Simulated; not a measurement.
# Emission and its phonon sideband, S = 1.2

A model of a colour centre with displaced harmonic modes; the modes are chosen for illustration and stand for no material. The left panel shows two vibrations and how strongly an electronic transition excites each, the right one the spectrum that follows at 0 K. The transition without any vibration lies at 1.452 eV (dashed).

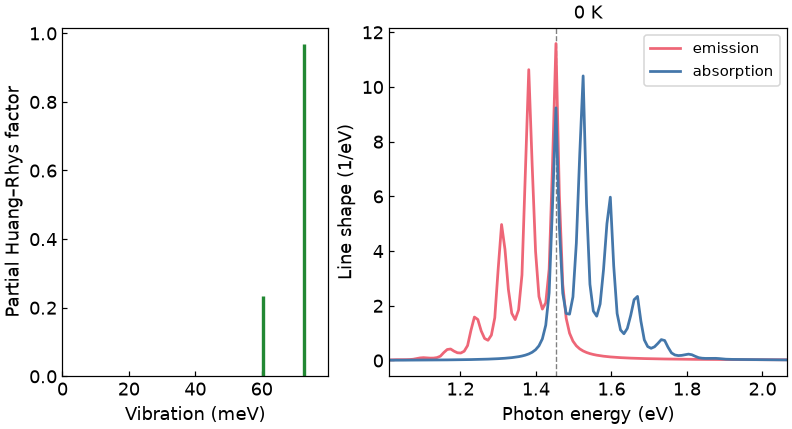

The Huang–Rhys factors add up to 1.20, the mean number of quanta that the transition leaves behind at low temperature. The mode at 72.7 meV carries the largest part of the relaxation energy, which is 0.08 eV in all. At absolute zero the zero-phonon line has a share exp(−1.20) = 0.30 of the line shape, before the factor of the photon energy that emission and absorption add; the rest makes the sideband.

Values given without a source come from calculations.

Cost of the run (sum-sidebands (post-processing)): 0.5 s of wall time on 1 thread of Arm Neoverse N1, shared host.
